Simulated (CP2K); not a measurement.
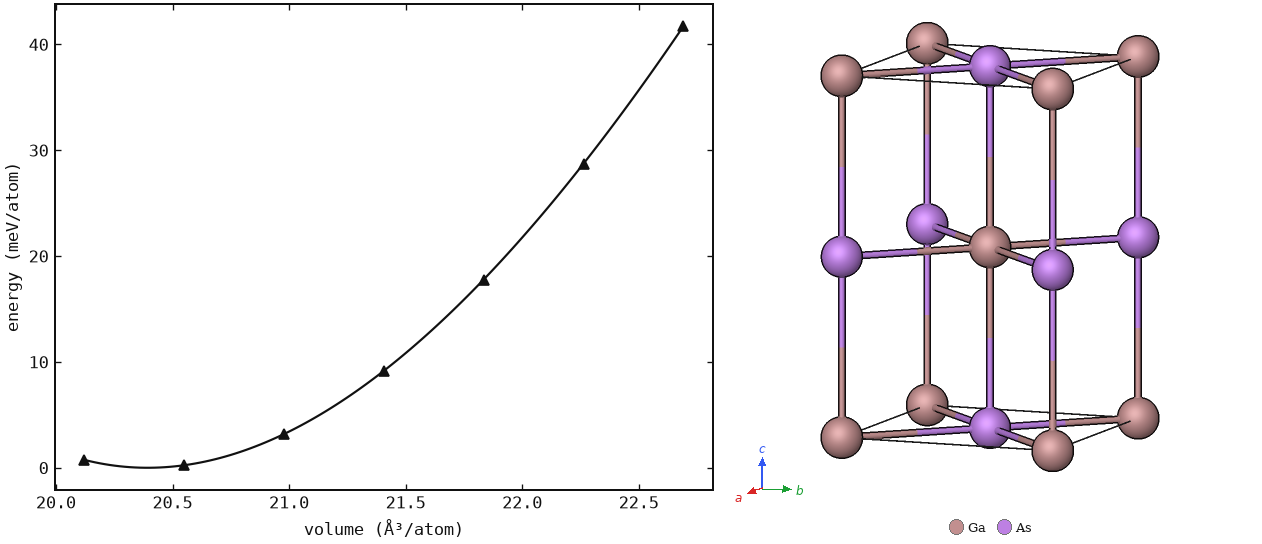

The figure shows the energy against volume for GaAs, space group I4/mmm (No. 139) (cell built by us, not taken from a database). The conventional cell is drawn beside the plot.

Starting cell:
```yaml
crystal:
  lattice:
    - [4.02870, 0.00000, 0.00000]
    - [0.51658, 3.99544, 0.00000]
    - [-2.27264, -1.99772, 2.65982]
  atoms:
    - { symbol: Ga, position: [0.00000, 0.00000, 0.00000] }
    - { symbol: As, position: [0.50000, 0.50000, 0.00000] }
```

Calculation (CP2K 2026.2): DFT in Gaussian orbitals with a plane-wave density, no spin polarisation; energies at scaled volumes of the given cell, shape and fractions fixed, counted from the fit's minimum, third-order Birch-Murnaghan fit. Level: PBE.

k mesh 10×10×10; occupations Fermi–Dirac; smearing width 0.05 eV; potentials GTH PBE with UZH TZVP basis; density cutoff 6123 eV; program settings ngrids 5, basis sets Ga TZVP-MOLOPT-PBE-GTH-q13, basis sets As TZVP-MOLOPT-PBE-GTH-q5, cutoff ry 450 Ry, rel cutoff ry 60 Ry.

From this curve and the settings, what does the calculation give for the pressure at the same points?

The pressure falls from 0.89 GPa at volume 20.12 Å³/atom to −5.20 GPa at 22.69 Å³/atom, and changes sign near 20.40 Å³/atom.

```csv
volume (Å³/atom),pressure (GPa)
20.12,0.89
20.55,-0.48
20.98,-1.69
21.41,-2.75
21.83,-3.68
22.26,-4.49
22.69,-5.20
```

Note: shape and atomic fractions are frozen while scaling, which makes layered, chain and framework solids too stiff.

Run time: the PBE equation of state behind this (2 atoms in its input) took 5.9 min of wall time on one thread of Arm Neoverse V2. The host was shared, so the time is rough.
